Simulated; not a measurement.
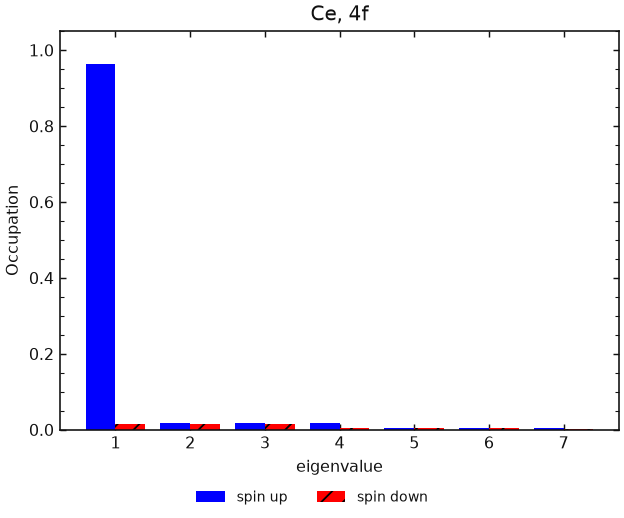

Eigenvalues of the local occupation matrix of the f shell (Löwdin-orthogonalised atomic projectors).

Calculation on CeN, space group Fm-3m, 2 atoms in the cell, rocksalt type; a = 3.54 Å, b = 3.54 Å, c = 3.54 Å, α = 60.00°, β = 60.00°, γ = 60.00°.

Computed with an electronic-structure code: DFT PBEsol+U, scalar-relativistic, plane waves, PAW, Ueff = 6 eV on Ce f, spin-polarised, 10×10×10 k mesh.

> How many states of the shell are filled, counting eigenvalues over 0.6?

Counting eigenvalues over 0.6 as filled, Ce has 1 filled f state (f¹), 1 up and 0 down; the eigenvalues sum to 1.1.

The run may have settled in a state above the lowest, so this need not be the ground state. The cell is at 18 GPa in this functional.

Run time: the PBEsol+U single point behind this (2 atoms in its input) took 4.2 s of wall time on 4 threads of Arm Neoverse V2, with a peak memory of 0.51 GiB. The host was shared, so the time is rough. The program was a development build.
